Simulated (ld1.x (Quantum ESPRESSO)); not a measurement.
# Lanthanum: generating and testing an ultrasoft potential

Aim: build the potential from the settings below, then test how well it stands in for the atom: other configurations, scattering, ghost states and the plane-wave cutoff that it needs.

The numbers are computed with ld1.x (Quantum ESPRESSO) 7.5 (PBEsol, scalar-relativistic, spin-unpolarised reference atom).

## (1) Settings

Typed settings, in words:

```
element                 : lanthanum (La, Z = 57)
type                    : ultrasoft
frozen core             : [Kr] 4d10
valence charge          : 11
reference configuration : 4f0 5s2 5p6 5d1 6s2 6p0
partial waves           : 5s (bound): rcut 2.80, rcutus 3.05 bohr; 6s (bound): rcut 2.80, rcutus 3.05 bohr; 5p (bound): rcut 2.35, rcutus 2.85 bohr; 6p (bound, empty): rcut 2.35, rcutus 2.85 bohr; 5d (bound): rcut 2.60, rcutus 3.65 bohr; 5d channel at 0.15 Ry: rcut 2.60, rcutus 3.65 bohr; 4f (bound, empty): rcut 1.45, rcutus 1.55 bohr; 4f channel at 0.1 Ry: rcut 1.45, rcutus 1.55 bohr
local potential         : all-electron potential smoothed inside 2.05 bohr (lloc = -1)
core correction         : not asked for
augmentation charge     : built from norm-conserving waves at rcut, not smoothed further
```

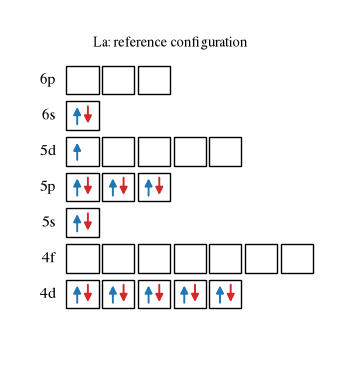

The outer shells as boxes. The arrows follow Hund's rule for the drawing; the calculation itself is spin-unpolarised.

The nodes and maxima of the atom's own shells, from an earlier all-electron run, set the scale for the radii.

All-electron outer shells of the reference configuration (PBEsol, scalar-relativistic, ld1.x):

```tsv
shell	level (eV)	outermost node (bohr)	outermost maximum (bohr)
4p	-199.76	0.34	0.63
4d	-103.77	0.32	0.68
5s	-38.95	0.77	1.41
5p	-22.40	0.83	1.58
4f	-4.39	–	0.75
6s	-3.70	1.86	3.79
5d	-3.10	0.95	2.21
6p	-1.34	2.21	4.93
```

## (2) The generation run

Contents of La.in:

```
 &input
   title='La', zed=57., rel=1, dft='PBESOL', iswitch=3,
   config='[Xe] 4f0 5d1 6s2 6p0',
   nld=4, rlderiv=3.95, eminld=-5.0, emaxld=5.0, deld=0.02
 /
 &inputp
   pseudotype=3, tm=.true., lloc=-1, rcloc=2.05,
   nlcc=.false.,
   file_pseudopw='La.UPF', file_wfcaegen='ae.wfc', file_wfcncgen='nc.wfc', file_beta='beta', file_chi='chi', file_wfcusgen='us.wfc'
 /
8
5S  1  0   2.00   0.00  2.80  3.05  0.0
6S  2  0   2.00   0.00  2.80  3.05  0.0
5P  2  1   6.00   0.00  2.35  2.85  0.0
6P  3  1   0.00   0.00  2.35  2.85  0.0
5D  3  2   1.00   0.00  2.60  3.65  0.0
5D  3  2   0.00   0.15  2.60  3.65  0.0
4F  4  3   0.00   0.00  1.45  1.55  0.0
4F  4  3   0.00   0.10  1.45  1.55  0.0
 &test
   configts(1)='4f0 5s2 5p6 5d1 6s2 6p0'
 /
```

Run with:

```sh
$ ld1.x < La.in > La.out
```

Output in La.out (without the banner and most projector matrices):

```text
     Program LD1 v.7.5
     --------------------------- All-electron run ----------------------------

     La
     scalar relativistic calculation

     atomic number is 57.00
     dft =PBESOL   lsd =0 sic =0 latt =0  beta=0.20 tr2=1.0E-14
     Exchange-correlation= PBESOL
                           (   1   4  10   8   0   0   0)
     mesh =1253 r(mesh) = 100.17801 a.u. xmin = -7.00 dx = 0.01250
     1 Ry =  13.60569312 eV, c = 137.03599908

     n l     nl                  e(Ry)          e(Ha)          e(eV)
     1 0     1S 1( 2.00)     -2846.9423     -1423.4712    -38734.6234
     2 0     2S 1( 2.00)      -453.2279      -226.6139     -6166.4793
     2 1     2P 1( 6.00)      -406.2622      -203.1311     -5527.4788
     3 0     3S 1( 2.00)       -96.9247       -48.4623     -1318.7272
     3 1     3P 1( 6.00)       -81.9297       -40.9648     -1114.7100
     4 0     4S 1( 2.00)       -19.5594        -9.7797      -266.1198
     4 1     4P 1( 6.00)       -14.6824        -7.3412      -199.7636
     3 2     3D 1(10.00)       -60.3741       -30.1871      -821.4321
     5 0     5S 1( 2.00)        -2.8626        -1.4313       -38.9478
     5 1     5P 1( 6.00)        -1.6463        -0.8232       -22.3991
     4 2     4D 1(10.00)        -7.6270        -3.8135      -103.7703
     4 3     4F 1( 0.00)        -0.3226        -0.1613        -4.3886
     5 2     5D 1( 1.00)        -0.2280        -0.1140        -3.1025
     6 0     6S 1( 2.00)        -0.2723        -0.1362        -3.7049
     6 1     6P 1( 0.00)        -0.0984        -0.0492        -1.3385

     final scf error:  5.7E-15 reached in  24 iterations

     Etot =  -16980.012292 Ry,   -8490.006146 Ha, -231024.836475 eV

     Ekin =   17960.356227 Ry,    8980.178114 Ha,  244363.095209 eV
     Encl =  -41099.905575 Ry,  -20549.952787 Ha, -559192.702636 eV
     Eh   =    6559.110629 Ry,    3279.555315 Ha,   89241.246379 eV
     Exc  =    -399.573574 Ry,    -199.786787 Ha,   -5436.475427 eV

     normalization and overlap integrals

     [...]
     ------------------------ End of All-electron run ------------------------

     --------------------- Generating US pseudopotential ---------------------

      Generating local potential from pseudized AE potential:
      Matching radius rcloc =   2.0500

      Local pseudo, rcloc= 2.028 Estimated cut-off energy=     6.07 Ry

      Wfc   5S  rcut= 2.807  Using Troullier-Martins method
      Wfc-us  5S rcutus= 3.025  Estimated cut-off energy=     6.35 Ry

      Wfc   6S  rcut= 2.807  Using Troullier-Martins method
      Wfc-us  6S rcutus= 3.025  Estimated cut-off energy=    12.94 Ry

      Wfc   5P  rcut= 2.356  Using Troullier-Martins method
      Wfc-us  5P rcutus= 2.878  Estimated cut-off energy=    10.38 Ry

      Wfc   6P  rcut= 2.356  Using Troullier-Martins method
      Wfc-us  6P rcutus= 2.878  Estimated cut-off energy=    19.20 Ry

      Wfc   5D  rcut= 2.604  Using Troullier-Martins method
      Wfc-us  5D rcutus= 3.695  Estimated cut-off energy=     8.51 Ry

      Wfc   5D  rcut= 2.604  Using Troullier-Martins method
      Wfc-us  5D rcutus= 3.695  Estimated cut-off energy=    12.50 Ry

      Wfc   4F  rcut= 1.465  Using Troullier-Martins method
      Wfc-us  4F rcutus= 1.540  Estimated cut-off energy=    66.44 Ry

      Wfc   4F  rcut= 1.465  Using Troullier-Martins method
      Wfc-us  4F rcutus= 1.540  Estimated cut-off energy=    70.13 Ry

     ------------------- End of pseudopotential generation -------------------

     [... the all-electron block is printed once more ...]


     Computing logarithmic derivative in   3.95792

       Warning: n=2, l=0 expected 1 nodes, found 2
       Setting wfc to zero for this iteration
       (This warning will only be printed once per wavefunction)

       Zero norm: self consistency problem; state:  5 (l=  0, j=0.0)

       Warning: n=1, l=0 expected 0 nodes, found 1
       Setting wfc to zero for this iteration
       (This warning will only be printed once per wavefunction)

       Warning: n=2, l=1 expected 0 nodes, found 1
       Setting wfc to zero for this iteration
       (This warning will only be printed once per wavefunction)

       Warning: n=3, l=2 expected 0 nodes, found 1
       Setting wfc to zero for this iteration
       (This warning will only be printed once per wavefunction)

       Zero norm: self consistency problem; state:  5 (l=  0, j=0.0)
       Zero norm: self consistency problem; state:  4 (l=  2, j=0.0)
       Zero norm: self consistency problem; state:  5 (l=  0, j=0.0)
       Zero norm: self consistency problem; state:  3 (l=  1, j=0.0)
       Zero norm: self consistency problem; state:  4 (l=  2, j=0.0)
       Zero norm: self consistency problem; state:  5 (l=  0, j=0.0)
       Zero norm: self consistency problem; state:  4 (l=  2, j=0.0)
       Zero norm: self consistency problem; state:  5 (l=  0, j=0.0)
       Zero norm: self consistency problem; state:  4 (l=  2, j=0.0)
       Zero norm: self consistency problem; state:  5 (l=  0, j=0.0)
       Zero norm: self consistency problem; state:  4 (l=  2, j=0.0)
       Zero norm: self consistency problem; state:  5 (l=  0, j=0.0)
       Zero norm: self consistency problem; state:  4 (l=  2, j=0.0)
       Zero norm: self consistency problem; state:  5 (l=  0, j=0.0)
       Zero norm: self consistency problem; state:  4 (l=  2, j=0.0)
       Zero norm: self consistency problem; state:  5 (l=  0, j=0.0)
       Zero norm: self consistency problem; state:  4 (l=  2, j=0.0)
       Zero norm: self consistency problem; state:  5 (l=  0, j=0.0)
       Zero norm: self consistency problem; state:  4 (l=  2, j=0.0)
       Zero norm: self consistency problem; state:  5 (l=  0, j=0.0)
       Zero norm: self consistency problem; state:  4 (l=  2, j=0.0)
       Zero norm: self consistency problem; state:  5 (l=  0, j=0.0)
       Zero norm: self consistency problem; state:  4 (l=  2, j=0.0)
       Zero norm: self consistency problem; state:  5 (l=  0, j=0.0)
       Zero norm: self consistency problem; state:  4 (l=  2, j=0.0)
       Zero norm: self consistency problem; state:  5 (l=  0, j=0.0)
       Zero norm: self consistency problem; state:  4 (l=  2, j=0.0)
       Zero norm: self consistency problem; state:  5 (l=  0, j=0.0)
[... 295 lines left out ...]
       Zero norm: self consistency problem; state:  5 (l=  0, j=0.0)
       Zero norm: self consistency problem; state:  4 (l=  2, j=0.0)
       Zero norm: self consistency problem; state:  5 (l=  0, j=0.0)
       Zero norm: self consistency problem; state:  4 (l=  2, j=0.0)
       Zero norm: self consistency problem; state:  5 (l=  0, j=0.0)
       Zero norm: self consistency problem; state:  4 (l=  2, j=0.0)
       Zero norm: self consistency problem; state:  5 (l=  0, j=0.0)
       Zero norm: self consistency problem; state:  4 (l=  2, j=0.0)
       Zero norm: self consistency problem; state:  5 (l=  0, j=0.0)
       Zero norm: self consistency problem; state:  4 (l=  2, j=0.0)
       Zero norm: self consistency problem; state:  5 (l=  0, j=0.0)
       Zero norm: self consistency problem; state:  4 (l=  2, j=0.0)
       Zero norm: self consistency problem; state:  5 (l=  0, j=0.0)
       Zero norm: self consistency problem; state:  4 (l=  2, j=0.0)
       Zero norm: self consistency problem; state:  5 (l=  0, j=0.0)
       Zero norm: self consistency problem; state:  4 (l=  2, j=0.0)
       Zero norm: self consistency problem; state:  5 (l=  0, j=0.0)
       Zero norm: self consistency problem; state:  4 (l=  2, j=0.0)
       Zero norm: self consistency problem; state:  5 (l=  0, j=0.0)
       Zero norm: self consistency problem; state:  4 (l=  2, j=0.0)
       Zero norm: self consistency problem; state:  5 (l=  0, j=0.0)
       Zero norm: self consistency problem; state:  4 (l=  2, j=0.0)
       Zero norm: self consistency problem; state:  5 (l=  0, j=0.0)
       Zero norm: self consistency problem; state:  4 (l=  2, j=0.0)
       Zero norm: self consistency problem; state:  5 (l=  0, j=0.0)
       Zero norm: self consistency problem; state:  4 (l=  2, j=0.0)
       Zero norm: self consistency problem; state:  5 (l=  0, j=0.0)
       Zero norm: self consistency problem; state:  4 (l=  2, j=0.0)
       Zero norm: self consistency problem; state:  5 (l=  0, j=0.0)
       Zero norm: self consistency problem; state:  4 (l=  2, j=0.0)
       Zero norm: self consistency problem; state:  5 (l=  0, j=0.0)
       Zero norm: self consistency problem; state:  4 (l=  2, j=0.0)
       Zero norm: self consistency problem; state:  5 (l=  0, j=0.0)
       Zero norm: self consistency problem; state:  4 (l=  2, j=0.0)
       Zero norm: self consistency problem; state:  5 (l=  0, j=0.0)
       Zero norm: self consistency problem; state:  4 (l=  2, j=0.0)
       Zero norm: self consistency problem; state:  5 (l=  0, j=0.0)
       Zero norm: self consistency problem; state:  4 (l=  2, j=0.0)
       Zero norm: self consistency problem; state:  5 (l=  0, j=0.0)
       Zero norm: self consistency problem; state:  4 (l=  2, j=0.0)
       Zero norm: self consistency problem; state:  5 (l=  0, j=0.0)
       Zero norm: self consistency problem; state:  4 (l=  2, j=0.0)
       Zero norm: self consistency problem; state:  5 (l=  0, j=0.0)
       Zero norm: self consistency problem; state:  4 (l=  2, j=0.0)
       Zero norm: self consistency problem; state:  5 (l=  0, j=0.0)
       Zero norm: self consistency problem; state:  4 (l=  2, j=0.0)
       Zero norm: self consistency problem; state:  5 (l=  0, j=0.0)
       Zero norm: self consistency problem; state:  4 (l=  2, j=0.0)
       Zero norm: self consistency problem; state:  5 (l=  0, j=0.0)
       Zero norm: self consistency problem; state:  4 (l=  2, j=0.0)
       Zero norm: self consistency problem; state:  5 (l=  0, j=0.0)
       Zero norm: self consistency problem; state:  4 (l=  2, j=0.0)
       Zero norm: self consistency problem; state:  5 (l=  0, j=0.0)
       Zero norm: self consistency problem; state:  4 (l=  2, j=0.0)
       Zero norm: self consistency problem; state:  5 (l=  0, j=0.0)
       Zero norm: self consistency problem; state:  4 (l=  2, j=0.0)
       Zero norm: self consistency problem; state:  5 (l=  0, j=0.0)
       Zero norm: self consistency problem; state:  4 (l=  2, j=0.0)
       Zero norm: self consistency problem; state:  5 (l=  0, j=0.0)
       Zero norm: self consistency problem; state:  4 (l=  2, j=0.0)
       Zero norm: self consistency problem; state:  5 (l=  0, j=0.0)
       Zero norm: self consistency problem; state:  4 (l=  2, j=0.0)
       Zero norm: self consistency problem; state:  5 (l=  0, j=0.0)
       Zero norm: self consistency problem; state:  4 (l=  2, j=0.0)
       Zero norm: self consistency problem; state:  5 (l=  0, j=0.0)
       Zero norm: self consistency problem; state:  4 (l=  2, j=0.0)
       Zero norm: self consistency problem; state:  5 (l=  0, j=0.0)
       Zero norm: self consistency problem; state:  4 (l=  2, j=0.0)
       Zero norm: self consistency problem; state:  5 (l=  0, j=0.0)
       Zero norm: self consistency problem; state:  4 (l=  2, j=0.0)
       Zero norm: self consistency problem; state:  5 (l=  0, j=0.0)
       Zero norm: self consistency problem; state:  4 (l=  2, j=0.0)
       Zero norm: self consistency problem; state:  5 (l=  0, j=0.0)
       Zero norm: self consistency problem; state:  4 (l=  2, j=0.0)
       Zero norm: self consistency problem; state:  5 (l=  0, j=0.0)
     Message from routine run_pseudo:
     Warning: convergence not achieved

     [... 2 repeated lines left out ...]
       (This warning will only be printed once per wavefunction)

       Zero norm: self consistency problem; state:  1 (l=  3, j=0.0)
       Zero norm: self consistency problem; state:  4 (l=  2, j=0.0)
       Zero norm: self consistency problem; state:  5 (l=  0, j=0.0)

     [... 2 repeated lines left out ...]
       (This warning will only be printed once per wavefunction)

       Zero norm: self consistency problem; state:  6 (l=  1, j=0.0)
     Computing logarithmic derivative in   3.95792
     Computing the partial wave expansion
     R is outside the sphere for l=    0 j= 0.00
     R is outside the sphere for l=    0 j= 0.00
     R is outside the sphere for l=    1 j= 0.00
     R is outside the sphere for l=    1 j= 0.00
     R is outside the sphere for l=    2 j= 0.00
     R is outside the sphere for l=    2 j= 0.00
     R is outside the sphere for l=    3 j= 0.00
     R is outside the sphere for l=    3 j= 0.00

     ---------------------- Testing the pseudopotential ----------------------

     La
     scalar relativistic calculation

     atomic number is 57.00   valence charge is 11.00
     dft =PBESOL   lsd =0 sic =0 latt =0  beta=0.20 tr2=1.0E-14
     mesh =1253 r(mesh) = 100.17801 xmin = -7.00 dx = 0.01250

     n l     nl             e AE (Ry)        e PS (Ry)    De AE-PS (Ry)
     4 3     4F   1( 0.00)       -0.32255       -0.32255        0.00000
     1 0     5S   1( 2.00)       -2.86261       -4.56228        1.69967  !
     2 1     5P   1( 6.00)       -1.64630       -3.30770        1.66140  !
     3 2     5D   1( 1.00)       -0.22803       -0.29644        0.06841  !
     2 0     6S   1( 2.00)       -0.27231       -0.27231        0.00000
     3 1     6P   1( 0.00)       -0.09838       -0.09838        0.00000

     eps = 6.1E-11  iter =201

     Etot =  -16980.012292 Ry,   -8490.006146 Ha, -231024.836475 eV
     Etotps =   -61.632629 Ry,     -30.816314 Ha,    -838.554634 eV

     Ekin =      10.155460 Ry,       5.077730 Ha,     138.172067 eV
     Encl =    -110.816424 Ry,     -55.408212 Ha,   -1507.734254 eV
     Ehrt =      33.873941 Ry,      16.936971 Ha,     460.878450 eV
     Ecxc =      -6.790843 Ry,      -3.395422 Ha,     -92.394127 eV
     Epseu=      11.945237 Ry,       5.972619 Ha,     162.523230 eV

     ---------------------- End of pseudopotential test ----------------------
```

Run time: 9.3 s. Hardware: 1 thread, shared host. (Generation and the later configuration tests together.)

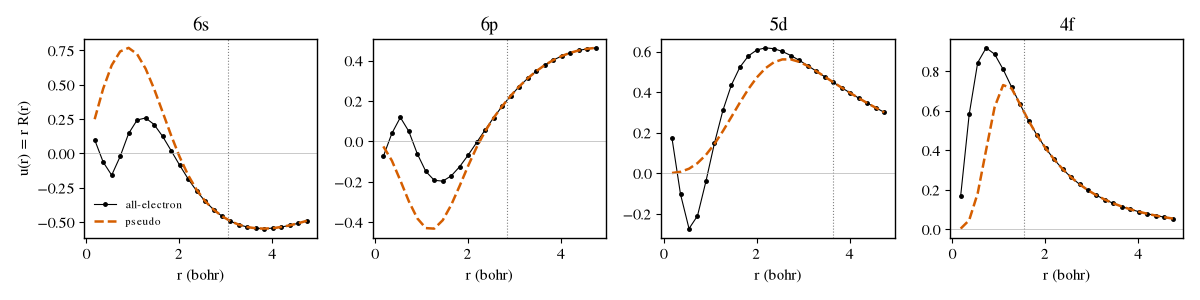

All-electron and pseudo partial waves (6s, 6p, 5d, 4f), with the matching radii dotted. The curves join 26 sampled radii, too few to resolve the innermost nodes.

(Part 1 of 2 ends here.)
